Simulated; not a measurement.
# Barriers and T(E) in SiC/AlN/HfN, part 2 of 6

Aim: where the metal's Fermi level sits in the semiconductor's gap in SiC/AlN/HfN, and what the stack passes. The semiconductor is SiC zinc blende(111), undoped, with its far face capped by hydrogen, and the metal is HfN rock salt(111), with AlN wurtzite(0001) between them (whole bilayers). After relaxation the nearest pair at the metal is Hf–Al at 3.00 Å, at a slant. The common net has a side of 3.097 Å, which strains the semiconductor by +0.0 %, the layer between by -1.1 % and the metal by -3.3 %, against typed lattice constants near PBE's. The first steps treat the bulk crystals alone.

PBE DFT, plane waves, PAW files (the session's first sound run).

So far. Step 2 (The strained electrode, electrode SiC zinc blende(111)): Little changed from the start: no atom moved by 0.005 Å and no cell edge by 0.1 %.

### Step 3. Layer spacing of the electrode, electrode HfN rock salt(111)

System of this step: HfN. It takes space group R-3m (No. 166, trigonal). Conventional cell: a = 3.097 Å, b = 3.097 Å, c = 8.028 Å, α = 90.00°, β = 90.00°, γ = 120.00°. Nearest to Hf lie 6 N at 2.23 Å. Nearest to N lie 6 Hf at 2.23 Å. Farther neighbours and most contacts between anions are not listed.

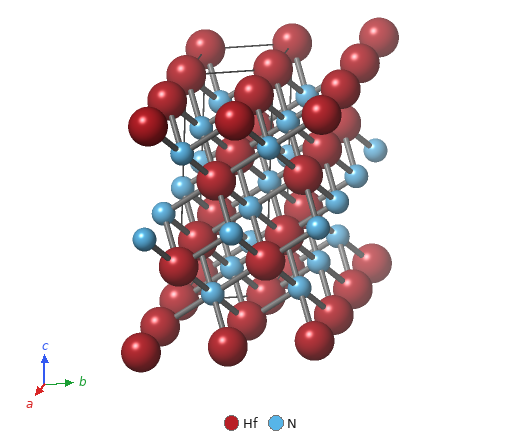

The cell of this step (hafnium red, nitrogen blue). Bonds to atoms that aren't drawn are left out. 3×2×1 cells are drawn. Some periodic images of atoms are drawn too.

The electrode is held to the junction's net and relaxed along the normal; its spacing is used for the ideal lead layers.

The input, input.yaml:

```yaml
crystal:
  lattice:
    - [3.097, 0.0, 0.0]
    - [-1.5485, 2.6820806755, 0.0]
    - [0.0, 0.0, 8.0282744557]
  atoms:
    - { symbol: Hf, position: [0.0, 0.0, 0.0] }
    - { symbol: "N", position: [0.3333333333, 0.6666666667, 0.1666666667] }
    - { symbol: Hf, position: [0.6666666667, 0.3333333333, 0.3333333333] }
    - { symbol: "N", position: [0.0, 0.0, 0.5] }
    - { symbol: Hf, position: [0.3333333333, 0.6666666667, 0.6666666667] }
    - { symbol: "N", position: [0.6666666667, 0.3333333333, 0.8333333333] }
kpoints:
  mp_grid: { grid: [12, 12, 4] }
scf:
  occupations: { method: fermi_dirac, width: 0.1 }
  max_iter: 150
hamiltonian:
  xc: pbe
relax:
  f_tol: 0.01
  max_steps: 40
  cell: { fix: [a, b, angles] }
```

Started as:

```sh
dft run input.yaml --threads 4 --pin off --max-ram 16384MiB --backend cpu --events-out ev --progress --plain --runs-dir out
```

Numbers of over 12 decimals in the logs are rounded to 6 here.

What it wrote:

```text
[...]
Crystal: 6 atoms, lattice volume = 66.686 Å³
Basis set: ecut = 420 eV, 1299 PW (Γ), exchange–correlation on 48×48×108 points (8 copies of the dense FFT grid, shifted against one another)
Bands: 56, of which v1, the nominal top of the filled ones, is band 47 counted from 1 (46 counted from 0)
Symmetry: 36 space group operations
[...]
k-points: 69 of 576
[...]
SCF iter   1: F=—  HF=-48325.797666 eV  |F-HF|=—  |Δ(HF+E_count)|=         —  Δρ=5.16e-3  dr2=2.01e-2  ethr=1.77e-3  ⟨swp⟩=5.1  Hψ=11733  notcnv=0  defer=5
[...]
SCF iter   7: F=-48325.792300 eV  HF=-48325.792300 eV  |F-HF|=5.92e-9  |Δ(HF+E_count)|=   2.79e-8  Δρ=3.99e-6  dr2=1.21e-8  ethr=1.08e-10  ⟨swp⟩=5.1  Hψ=15595  notcnv=0
SCF 1 converged in 7 iterations: F = -48325.792300 eV  dr2 = 1.21e-8
[...]
relax step   1: F+E_penalty+E_count = -48325.79229958 eV  Δ(F+E_penalty+E_count) = +0.000e0 eV  max|allowed force component| = 2.977e-27 eV/Å  Δτ_max = 0.0000 Å  P = +16.844 GPa  Ω = 66.686 Å³  fix = [a, b, alpha, beta, gamma]  reactions: a +21.735, b +21.735 GPa  (7 SCF iters, dr2 threshold 1.00e-7 eV, accepted)
Crystal: 6 atoms, lattice volume = 68.250 Å³
Basis set: ecut = 420 eV, 1359 PW (Γ), exchange–correlation on 48×48×108 points (8 copies of the dense FFT grid, shifted against one another)
[...]
SCF iter   7: F=-48325.799801 eV  HF=-48325.799801 eV  |F-HF|=5.33e-8  |Δ(HF+E_count)|=   3.40e-7  Δρ=1.02e-5  dr2=5.78e-8  ethr=6.45e-10  ⟨swp⟩=4.6  Hψ=14280  notcnv=0
SCF 2 converged in 7 iterations: F = -48325.799801 eV  dr2 = 5.78e-8
relax step   2: F+E_penalty+E_count = -48325.79980139 eV  Δ(F+E_penalty+E_count) = -7.502e-3 eV  max|allowed force component| = 5.684e-27 eV/Å  Δτ_max = 0.0000 Å  P = +9.545 GPa  Ω = 68.250 Å³  energy of the carried Pulay correction = -5.210e-3 eV  fix = [a, b, alpha, beta, gamma]  reactions: a +16.473, b +16.473 GPa  (7 SCF iters, dr2 threshold 6.00e-7 eV, accepted)
Crystal: 6 atoms, lattice volume = 67.657 Å³
Basis set: ecut = 420 eV, 1335 PW (Γ), exchange–correlation on 48×48×108 points (8 copies of the dense FFT grid, shifted against one another)
[...]
SCF iter   6: F=-48325.809966 eV  HF=-48325.809966 eV  |F-HF|=1.20e-7  |Δ(HF+E_count)|=   5.09e-7  Δρ=1.18e-5  dr2=8.18e-8  ethr=6.45e-10  ⟨swp⟩=4.5  Hψ=14143  notcnv=0
SCF 3 converged in 6 iterations: F = -48325.809966 eV  dr2 = 8.18e-8
relax step   3: F+E_penalty+E_count = -48325.80996604 eV  Δ(F+E_penalty+E_count) = -1.016e-2 eV  max|allowed force component| = 1.907e-27 eV/Å  Δτ_max = 0.0000 Å  P = +12.201 GPa  Ω = 67.657 Å³  energy of the carried Pulay correction = -3.250e-3 eV  fix = [a, b, alpha, beta, gamma]  reactions: a +18.355, b +18.355 GPa  (6 SCF iters, dr2 threshold 6.00e-7 eV, accepted)
[...]
relax step   4: F+E_penalty+E_count = -48325.81001915 eV  Δ(F+E_penalty+E_count) = -5.311e-5 eV  max|allowed force component| = 2.464e-27 eV/Å  Δτ_max = 0.0000 Å  P = +12.268 GPa  Ω = 67.643 Å³  energy of the carried Pulay correction = -3.202e-3 eV  fix = [a, b, alpha, beta, gamma]  reactions: a +18.403, b +18.403 GPa  (4 SCF iters, dr2 threshold 2.80e-8 eV, accepted)
[...]
relax step   5: F+E_penalty+E_count = -48325.81375346 eV  Δ(F+E_penalty+E_count) = -3.734e-3 eV  max|allowed force component| = 2.622e-28 eV/Å  Δτ_max = 0.0000 Å  P = +12.330 GPa  Ω = 67.643 Å³  fix = [a, b, alpha, beta, gamma]  reactions: a +18.434, b +18.434 GPa  stress off target by 1.21e-1 GPa on what of the cell is left free  SCF on the basis re-selected at this cell (its energy is not comparable with the rows above)  (7 SCF iters)
[...]
relax step   6: F+E_penalty+E_count = -48325.81370677 eV  Δ(F+E_penalty+E_count) = +4.670e-5 eV  max|allowed force component| = 1.888e-28 eV/Å  Δτ_max = 0.0000 Å  P = +12.254 GPa  Ω = 67.660 Å³  energy of the carried Pulay correction = -5.307e-5 eV  fix = [a, b, alpha, beta, gamma]  reactions: a +18.380, b +18.380 GPa  (4 SCF iters, dr2 threshold 3.66e-8 eV, accepted)
[...]
SCF iter   4: F=-48325.813769 eV  HF=-48325.813769 eV  |F-HF|=7.28e-12  |Δ(HF+E_count)|=  7.28e-12  Δρ=2.70e-7  dr2=5.01e-11  ethr=1.00e-12  ⟨swp⟩=4.4  Hψ=18769  notcnv=0
SCF 7 converged in 4 iterations: F = -48325.813769 eV  dr2 = 5.01e-11
relax step   7: F+E_penalty+E_count = -48325.81376941 eV  Δ(F+E_penalty+E_count) = -6.264e-5 eV  max|allowed force component| = 8.631e-29 eV/Å  Δτ_max = 0.0000 Å  P = +12.254 GPa  Ω = 67.660 Å³  fix = [a, b, alpha, beta, gamma]  reactions: a +18.380, b +18.380 GPa  stress off target by 3.09e-3 GPa on what of the cell is left free  SCF on the basis re-selected at this cell (its energy is not comparable with the rows above)  (4 SCF iters)
[...]
SCF converged after 4 iterations
Free energy (F): -48325.813769 eV
[...]
Internal energy: -48325.761831 eV  (E = F + TS)
E sigma→0 (E₀):  -48325.787800 eV
Entropy (-TS):   -0.051939 eV (-8.656 meV/atom)
Fermi energy:    24.371793 eV
[...]
--- Stress (GPa, compression-positive) ---
       18.379762      -0.000000       0.000000
       -0.000000      18.379762      -0.000000
        0.000000      -0.000000       0.003092
  P = ⅓ Tr σ = 12.2542 GPa (122.542 kbar)
--- Relaxed structure (5 steps of the walk, 5 accepted, 2 SCFs on fresh bases) ---
[...]
cell:  # Å, volume = 67.6596 Å³
    - [3.097000, 0, 0]
    - [-1.548500, 2.682081, 0]
    - [0, 0, 8.145470]
  atoms:
    - { symbol: Hf, position: [0, 0, 0] }
    - { symbol: N, position: [0.333333, 0.666667, 0.166667] }
    - { symbol: Hf, position: [0.666667, 0.333333, 0.333333] }
    - { symbol: N, position: [0, 0, 0.5] }
    - { symbol: Hf, position: [0.333333, 0.666667, 0.666667] }
    - { symbol: N, position: [0.666667, 0.333333, 0.833333] }
```

It took 23 s on 4 threads of Arm Neoverse V1, shared host; peak memory 0.55 GiB; 89 s of CPU time.

This run has no spin polarisation although its electron count is odd.

Step by step:

```csv
step,energy less that of the first step (eV),largest force component (eV/Å),pressure (GPa),volume (Å³)
1,0.0000,0.0000,16.84,66.69
2,-0.0075,0.0000,9.55,68.25
3,-0.0177,0.0000,12.20,67.66
4,-0.0177,0.0000,12.27,67.64
5*,-0.0215,0.0000,12.33,67.64
6,-0.0214,0.0000,12.25,67.66
7*,-0.0215,0.0000,12.25,67.66
```

Relaxation steps marked * repeat the geometry before them on a plane-wave basis chosen anew for their cell, so energy and pressure can jump there.

Forces are held to the 36 operations that the run works with; a distortion that breaks them can't arise in this run.

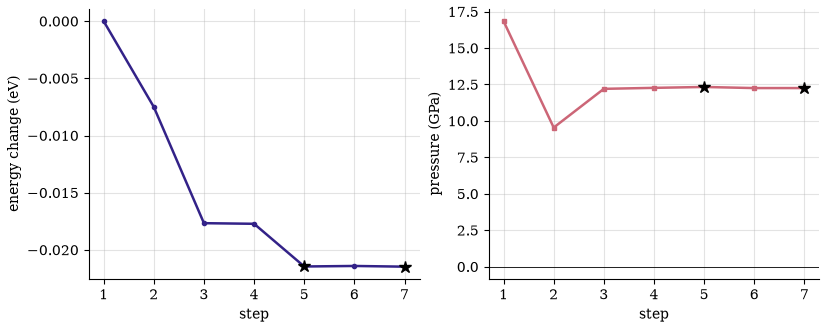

Energy and pressure along the relaxation. Stars mark steps on a basis chosen anew.

```csv
"conventional cell, symmetrised",before,after,change
a (Å),3.097,3.097,-0.0 %
b (Å),3.097,3.097,-0.0 %
c (Å),8.028,8.145,+1.5 %
volume (Å³/atom),11.11,11.28,+1.5 %
```

The relaxed structure:

```cif
data_structure
_symmetry_space_group_name_H-M 'P 1'
_symmetry_Int_Tables_number 1
_cell_length_a 3.0970
_cell_length_b 3.0970
_cell_length_c 8.1455
_cell_angle_alpha 90.000
_cell_angle_beta 90.000
_cell_angle_gamma 120.000
_cell_volume 67.66
loop_
_atom_site_label
_atom_site_type_symbol
_atom_site_fract_x
_atom_site_fract_y
_atom_site_fract_z
_atom_site_occupancy
Hf1 Hf 0.00000 0.00000 0.00000 1
N2 N 0.33333 0.66667 0.16667 1
Hf3 Hf 0.66667 0.33333 0.33333 1
N4 N 0.00000 0.00000 0.50000 1
Hf5 Hf 0.33333 0.66667 0.66667 1
N6 N 0.66667 0.33333 0.83333 1
```

Numbers from this step:

```yaml
free_energy: -48325.8138 eV
fermi_energy: 24.37 eV
pressure: 12.25 GPa
```

(Continued in part 3 of 6.)

[Logs are printed without paths, hosts, clocks, repeated set-up lines and the standing remarks that a program may print on its own settings, such as how far it seeks lower states.]

[Hosts, paths, dates, database ids (printed as entryN), source tags and the programs' standing remarks are cut or masked in the printed files.]
